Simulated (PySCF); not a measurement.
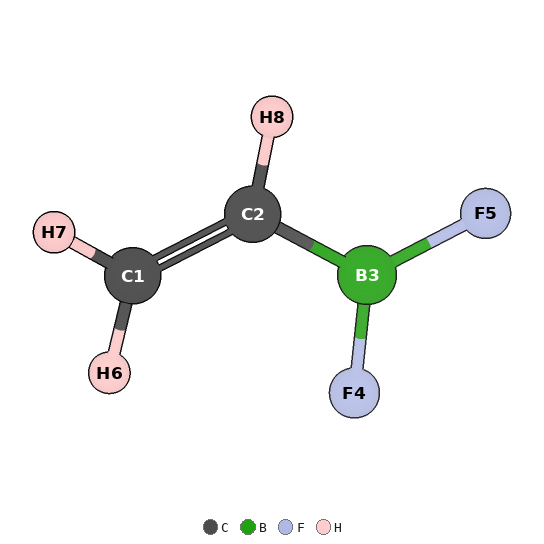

The geometry was computed by an optimisation with GFN2-xTB. No frequency run is at hand to confirm it as a minimum. Level of theory: delta-SCF UKS SCAN, pcX-2 on the ionised atom, pcseg-1 elsewhere, spin-free X2C (PySCF 2.14.0).

Give the core-electron binding energies (to vacuum) of C1 1s, C2 1s, B3 1s, F4 1s.

```json
{"atom": "C1", "level": "1s", "binding energy (eV)": "291.3"}
{"atom": "C2", "level": "1s", "binding energy (eV)": "290.9"}
{"atom": "B3", "level": "1s", "binding energy (eV)": "199.3"}
{"atom": "F4", "level": "1s", "binding energy (eV)": "693.4"}
```

The geometry is semi-empirical. Around B such bond lengths and angles can be off by a tenth of an ångström or more and by several degrees, and values that hang on the shape move with them.

The PySCF run behind this (8 atoms in its input) needed 13 s on one thread (processor not recorded).
